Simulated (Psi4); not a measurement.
BrCl: energy and gradient calculation

BrCl (bromine chloride), multiplicity 3, computed with M06-L/def2-TZVPPD, UKS (Psi4 1.11).

The geometry is that of the parent species in another charge or spin state.

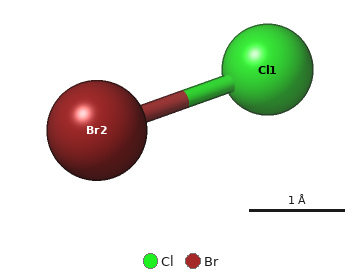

**Figure 1.** The input geometry (ball-and-stick view, seen at a tilt; atoms are numbered from 1 in the order of the input).

Input (calc.py):
```python
import psi4

psi4.set_memory(1600000000)
psi4.set_num_threads(1)
psi4.core.set_output_file('brcl.out', False)

mol = psi4.geometry("""
0 3
Cl     0.00000000     0.00000000     0.00000000
Br     0.00000000     0.00000000     4.03657783
units au
symmetry c1
no_reorient
no_com
""")

options = {'reference': 'uks', 'puream': True, 'e_convergence': 1e-09, 'd_convergence': 1e-08, 'scf_type': 'pk', 'dft_radial_points': 99, 'dft_spherical_points': 590, 'maxiter': 100}
psi4.set_options(options)

result = psi4.gradient('m06-l/def2-TZVPPD', molecule=mol)
print('gradient / Eh bohr^-1')
print(result.np.round(6))
```

Launched with:
```bash
python calc.py
```

Output:
```
gradient() will perform analytic gradient computation.

   => Loading Basis Set <=

    Name: DEF2-TZVPPD
    Role: ORBITAL
    Keyword: BASIS

         ---------------------------------------------------------
                                   SCF
                              UKS Reference
                        1 Threads,   1525 MiB Core
         ---------------------------------------------------------

  ==> Geometry <==

    Molecular point group: c1
    Full point group: C_inf_v

    Geometry (in Bohr), charge = 0, multiplicity = 3:

       Center              X                  Y                   Z               Mass
    ------------   -----------------  -----------------  -----------------  -----------------
         CL           0.000000000000     0.000000000000     0.000000000000    34.968852682000
         BR           0.000000000000     0.000000000000     4.036577830000    78.918337600000

  Running in c1 symmetry.

  Rotational constants: A = ************  B =      0.04682  C =      0.04682 [cm^-1]
  Rotational constants: A = ************  B =   1403.49330  C =   1403.49330 [MHz]
  Nuclear repulsion =  147.402087872042841

  Charge       = 0
  Multiplicity = 3
  Electrons    = 52
  Nalpha       = 27
  Nbeta        = 25

  ==> Algorithm <==

  SCF Algorithm Type is PK.
  DIIS enabled.
  MOM disabled.
  Fractional occupation disabled.
  Guess Type is SAD.
  Energy threshold   = 1.00e-09
  Density threshold  = 1.00e-08
  Integral threshold = 1.00e-12

  ==> Primary Basis <==

  Basis Set: DEF2-TZVPPD
    Blend: DEF2-TZVPPD
    Number of shells: 36
    Number of basis functions: 108
    Number of Cartesian functions: 123
    Spherical Harmonics?: true
    Max angular momentum: 3

  ==> DFT Potential <==

   => LibXC <=

    Version 7.1.2

   => Composite Functional: M06-L <=

    M06-L Meta-GGA XC Functional

    Deriv               =              1
    GGA                 =           TRUE
    Meta                =           TRUE

    Exchange Hybrid     =          FALSE
    MP2 Hybrid          =          FALSE

   => Exchange Functionals <=

    1.0000   XC_MGGA_X_M06_L

   => Correlation Functionals <=

    1.0000   XC_MGGA_C_M06_L

   => LibXC Density Thresholds  <==

    XC_MGGA_C_M06_L:  1.00E-12
    XC_MGGA_X_M06_L:  1.00E-15

   => Molecular Quadrature <=

    Radial Scheme          =       TREUTLER
    Pruning Scheme         =           NONE
    Nuclear Scheme         =       TREUTLER

    Blocking Scheme        =         OCTREE
    BS radius alpha        =              1
    Pruning alpha          =              1
    Radial Points          =             99
    Spherical Points       =            590
    Total Points           =         113682
    Total Blocks           =            994
    Max Points             =            255
    Max Functions          =            106
    Weights Tolerance      =       1.00E-15

  ==> Integral Setup <==

  Using in-core PK algorithm.
   Calculation information:
      Number of atoms:                   2
      Number of AO shells:              36
      Number of primitives:             72
      Number of atomic orbitals:       123
      Number of basis functions:       108

      Integral cutoff                 1.00e-12
      Number of threads:                 1

  Performing in-core PK
  Using 34650882 doubles for integral storage.
  We computed 203359 shell quartets total.
  Whereas there are 222111 unique shell quartets.

  ==> DiskJK: Disk-Based J/K Matrices <==

    J tasked:                  Yes
    K tasked:                   No
    wK tasked:                  No
    Memory [MiB]:             1037
    Schwarz Cutoff:          1E-12

  Cached 14.3% of DFT collocation blocks in 0.092 [GiB].

  Minimum eigenvalue in the overlap matrix is 1.8434694232E-03.
  Reciprocal condition number of the overlap matrix is 4.0091817792E-04.
    Using symmetric orthogonalization.

  ==> Pre-Iterations <==

  SCF Guess: Superposition of Atomic Densities via on-the-fly atomic UHF (no occupation information).

   -------------------------
    Irrep   Nso     Nmo
   -------------------------
     A        108     108
   -------------------------
    Total     108     108
   -------------------------

  ==> Iterations <==

                        Total Energy        Delta E     RMS |[F,P]|

   @UKS iter SAD: -3032.72699631163414   -3.03273e+03   0.00000e+00
   @UKS iter   1: -3033.82636820970629   -1.09937e+00   1.45646e-02 DIIS/ADIIS
   @UKS iter   2: -3033.75441258228966    7.19556e-02   1.45680e-02 DIIS/ADIIS
   @UKS iter   3: -3034.05040140437677   -2.95989e-01   3.56274e-03 DIIS/ADIIS
   @UKS iter   4: -3034.14689046239619   -9.64891e-02   1.12710e-03 DIIS/ADIIS
   @UKS iter   5: -3034.15672471392736   -9.83425e-03   2.88365e-04 DIIS/ADIIS
   @UKS iter   6: -3034.15717007392777   -4.45360e-04   6.87159e-05 DIIS
   @UKS iter   7: -3034.15719145874527   -2.13848e-05   2.93141e-05 DIIS
   @UKS iter   8: -3034.15719795079940   -6.49205e-06   6.19390e-06 DIIS
   @UKS iter   9: -3034.15719821555695   -2.64758e-07   8.60583e-07 DIIS
   @UKS iter  10: -3034.15719822225492   -6.69797e-09   3.33041e-07 DIIS
   @UKS iter  11: -3034.15719822286337   -6.08452e-10   1.54832e-07 DIIS
   @UKS iter  12: -3034.15719822308620   -2.22826e-10   3.06747e-08 DIIS
   @UKS iter  13: -3034.15719822311303   -2.68301e-11   2.88623e-08 DIIS
   @UKS iter  14: -3034.15719822314441   -3.13776e-11   2.83771e-08 DIIS
   @UKS iter  15: -3034.15719822318397   -3.95630e-11   2.83485e-08 DIIS
   @UKS iter  16: -3034.15719822342635   -2.42380e-10   2.81955e-08 DIIS
   @UKS iter  17: -3034.15719822846404   -5.03769e-09   4.03260e-08 DIIS
   @UKS iter  18: -3034.15719822850906   -4.50200e-11   3.96067e-08 DIIS
   @UKS iter  19: -3034.15719822806705    4.42014e-10   2.67144e-08 DIIS
   @UKS iter  20: -3034.15719823751124   -9.44419e-09   3.33037e-07 DIIS
   @UKS iter  21: -3034.15719823755671   -4.54747e-11   5.62672e-07 DIIS
   @UKS iter  22: -3034.15719822648862    1.10681e-08   1.46475e-06 DIIS
   @UKS iter  23: -3034.15719823920381   -1.27152e-08   6.55056e-08 DIIS
   @UKS iter  24: -3034.15719824091366   -1.70985e-09   1.95696e-07 DIIS
   @UKS iter  25: -3034.15719824141888   -5.05224e-10   1.14681e-07 DIIS
   @UKS iter  26: -3034.15719824186044   -4.41560e-10   2.59567e-08 DIIS
   @UKS iter  27: -3034.15719824192092   -6.04814e-11   5.16321e-08 DIIS
   @UKS iter  28: -3034.15719824190182    1.90994e-11   6.61132e-08 DIIS
   @UKS iter  29: -3034.15719824191729   -1.54614e-11   1.35307e-08 DIIS
   @UKS iter  30: -3034.15719824193411   -1.68257e-11   1.50405e-08 DIIS
   @UKS iter  31: -3034.15719824193729   -3.18323e-12   2.21196e-09 DIIS
  Energy and wave function converged.

  ==> Post-Iterations <==

   Electrons on quadrature grid:
      Nalpha   =   26.9999998007 ; deviation = -1.993e-07
      Nbeta    =   24.9999997949 ; deviation = -2.051e-07
      Ntotal   =   51.9999995956 ; deviation = -4.044e-07

   @Spin Contamination Metric:   7.188567489E-03
   @S^2 Expected:                2.000000000E+00
   @S^2 Observed:                2.007188567E+00
   @S   Expected:                1.000000000E+00
   @S   Observed:                1.000000000E+00

    Orbital Energies [Eh]
    ---------------------

    Alpha Occupied:

       1A   -482.167619     2A   -101.199410     3A    -62.423564
       4A    -56.130669     5A    -56.129939     6A    -56.125550
       7A     -9.427865     8A     -8.746958     9A     -7.136112
      10A     -7.135365    11A     -7.125902    12A     -6.517928
      13A     -6.516397    14A     -6.503867    15A     -2.592910
      16A     -2.592822    17A     -2.583402    18A     -2.582327
      19A     -2.579449    20A     -0.867648    21A     -0.738075
      22A     -0.434164    23A     -0.388304    24A     -0.361953
      25A     -0.305010    26A     -0.276502    27A     -0.174329

    Alpha Virtual:

      28A      0.008052    29A      0.027563    30A      0.033442
      31A      0.034559    32A      0.053454    33A      0.056105
      34A      0.062261    35A      0.112908    36A      0.113112
      37A      0.136419    38A      0.147749    39A      0.187193
      40A      0.203394    41A      0.214931    42A      0.215014
      43A      0.247918    44A      0.267952    45A      0.273598
      46A      0.337144    47A      0.344888    48A      0.387843
      49A      0.390879    50A      0.418376    51A      0.421363
      52A      0.431493    53A      0.466675    54A      0.526458
      55A      0.535650    56A      0.561640    57A      0.562302
      58A      0.613304    59A      0.618915    60A      0.628124
      61A      0.651349    62A      0.839272    63A      1.182909
      64A      1.381524    65A      1.390165    66A      1.404926
      67A      1.427899    68A      1.431920    69A      1.453048
      70A      1.453680    71A      1.474959    72A      1.475194
      73A      1.527312    74A      1.551104    75A      1.671691
      76A      1.698308    77A      1.713232    78A      1.912340
      79A      1.917664    80A      1.923429    81A      1.964318
      82A      1.982163    83A      2.051591    84A      2.074606
      85A      2.074610    86A      2.099836    87A      2.099877
      88A      2.342062    89A      2.366784    90A      2.446274
      91A      2.457333    92A      2.469778    93A      3.210973
      94A      4.183988    95A      4.185000    96A      4.201403
      97A      4.219150    98A      4.469976    99A      7.408499
     100A      8.094147   101A      8.094387   102A      8.137676
     103A      8.147554   104A      8.221701   105A     10.855664
     106A     10.869272   107A     11.187276   108A     25.042732

    Beta Occupied:

       1A   -482.164434     2A   -101.191525     3A    -62.421827
       4A    -56.126130     5A    -56.125502     6A    -56.123499
       7A     -9.423664     8A     -8.743896     9A     -7.124986
      10A     -7.124786    11A     -7.120733    12A     -6.513197
      13A     -6.512026    14A     -6.501689    15A     -2.586417
      16A     -2.586247    17A     -2.579356    18A     -2.578628
      19A     -2.576056    20A     -0.825826    21A     -0.681320
      22A     -0.392055    23A     -0.340349    24A     -0.335490
      25A     -0.251713

    Beta Virtual:

      26A     -0.239775    27A     -0.111477    28A      0.050146
      29A      0.053144    30A      0.053368    31A      0.070265
      32A      0.093606    33A      0.096030    34A      0.102018
      35A      0.119673    36A      0.120191    37A      0.151377
      38A      0.154198    39A      0.211874    40A      0.220241
      41A      0.221153    42A      0.221449    43A      0.266155
      44A      0.278405    45A      0.279549    46A      0.354165
      47A      0.361068    48A      0.419534    49A      0.422648
      50A      0.423664    51A      0.436569    52A      0.439025
      53A      0.496695    54A      0.542015    55A      0.545037
      56A      0.586026    57A      0.591916    58A      0.644991
      59A      0.645421    60A      0.656722    61A      0.684736
      62A      0.850687    63A      1.206584    64A      1.428920
      65A      1.429898    66A      1.435344    67A      1.467572
      68A      1.469939    69A      1.503196    70A      1.507127
      71A      1.522613    72A      1.529694    73A      1.584422
      74A      1.591176    75A      1.677442    76A      1.703132
      77A      1.730615    78A      1.941175    79A      1.946700
      80A      1.956140    81A      2.009339    82A      2.010544
      83A      2.080848    84A      2.112343    85A      2.115748
      86A      2.142948    87A      2.145893    88A      2.379577
      89A      2.402225    90A      2.499202    91A      2.509141
      92A      2.509349    93A      3.258772    94A      4.174908
      95A      4.182230    96A      4.192845    97A      4.211291
      98A      4.475619    99A      7.432671   100A      8.098003
     101A      8.100812   102A      8.146226   103A      8.152344
     104A      8.228818   105A     10.860185   106A     10.871722
     107A     11.199252   108A     25.046757

    Final Occupation by Irrep:
              A
    DOCC [    25 ]
    SOCC [     2 ]
    NA   [    27 ]
    NB   [    25 ]

  @UKS Final Energy: -3034.15719824193729

   => Energetics <=

    Nuclear Repulsion Energy =            147.4020878720428414
    One-Electron Energy =               -4511.1287797769018653
    Two-Electron Energy =                1449.1192185802301537
    DFT Exchange-Correlation Energy =    -119.5497249173084242
    Empirical Dispersion Energy =           0.0000000000000000
    VV10 Nonlocal Energy =                  0.0000000000000000
    Total Energy =                      -3034.1571982419372944

  UHF NO Occupations:
  HONO-2 :   25  A 1.9987036
  HONO-1 :   26  A 1.0000000
  HONO-0 :   27  A 1.0000000
  LUNO+0 :   28  A 0.0012964
  LUNO+1 :   29  A 0.0008283
  LUNO+2 :   30  A 0.0004652
  LUNO+3 :   31  A 0.0004582

Computation Completed

Properties will be evaluated at   0.000000,   0.000000,   0.000000 [a0]

Properties computed using the SCF density matrix

 Multipole Moments:

 ------------------------------------------------------------------------------------
     Multipole            Electronic (a.u.)      Nuclear  (a.u.)        Total (a.u.)
 ------------------------------------------------------------------------------------

 L = 1.  Multiply by 2.5417464519 to convert [e a0] to [Debye]
 Dipole X            :         -0.0000000            0.0000000           -0.0000000
 Dipole Y            :          0.0000000            0.0000000            0.0000000
 Dipole Z            :       -141.0022174          141.2802240            0.2780067
 Magnitude           :                                                    0.2780067

 ------------------------------------------------------------------------------------

	total time  =         35 seconds =       0.58 minutes

         ------------------------------------------------------------
                                   SCF GRAD
         ------------------------------------------------------------

  ==> Geometry <==

    Molecular point group: c1
    Full point group: C_inf_v

    Geometry (in Bohr), charge = 0, multiplicity = 3:

       Center              X                  Y                   Z               Mass
    ------------   -----------------  -----------------  -----------------  -----------------
         CL           0.000000000000     0.000000000000     0.000000000000    34.968852682000
         BR           0.000000000000     0.000000000000     4.036577830000    78.918337600000

  Nuclear repulsion =  147.402087872042841

  ==> Basis Set <==

  Basis Set: DEF2-TZVPPD
    Blend: DEF2-TZVPPD
    Number of shells: 36
    Number of basis functions: 108
    Number of Cartesian functions: 123
    Spherical Harmonics?: true
    Max angular momentum: 3

  ==> DirectJKGrad: Integral-Direct SCF Gradients <==

    Gradient:                    1
    J tasked:                  Yes
    K tasked:                   No
    wK tasked:                  No
    Integrals threads:           1
    Schwarz Cutoff:          1E-12

  ==> DFT Potential <==

   => LibXC <=

    Version 7.1.2

   => Composite Functional: M06-L <=

    M06-L Meta-GGA XC Functional

    Deriv               =              1
    GGA                 =           TRUE
    Meta                =           TRUE

    Exchange Hybrid     =          FALSE
    MP2 Hybrid          =          FALSE

   => Exchange Functionals <=

    1.0000   XC_MGGA_X_M06_L

   => Correlation Functionals <=

    1.0000   XC_MGGA_C_M06_L

   => LibXC Density Thresholds  <==

    XC_MGGA_C_M06_L:  1.00E-12
    XC_MGGA_X_M06_L:  1.00E-15

   => Molecular Quadrature <=

    Radial Scheme          =       TREUTLER
    Pruning Scheme         =           NONE
    Nuclear Scheme         =       TREUTLER

    Blocking Scheme        =         OCTREE
    BS radius alpha        =              1
    Pruning alpha          =              1
    Radial Points          =             99
    Spherical Points       =            590
    Total Points           =         113682
    Total Blocks           =            994
    Max Points             =            255
    Max Functions          =            106
    Weights Tolerance      =       1.00E-15

  -Total Gradient:
     Atom            X                  Y                   Z
    ------   -----------------  -----------------  -----------------
       1        0.000000000001    -0.000000000006     0.106563551490
       2        0.000000000002     0.000000000009    -0.106633458275

	total time  =          7 seconds =       0.12 minutes
```

Standard output:
```
gradient / Eh bohr^-1
[[ 0.       -0.        0.106564]
 [ 0.        0.       -0.106633]]
```

Summary:

| quantity | value |
| --- | --- |
| outcome | converged |
| total energy | −3034.157198 hartree |
| basis functions | 108 |
| largest force | 5.483 eV/Å |
| ⟨S²⟩ | 2.007 |
| dipole moment | 0.71 D |
| hardware | 1 thread of Intel Xeon (Granite Rapids), 12 GiB of memory available, shared host |
| wall time | 43 s |
| peak memory | 0.6 GiB |
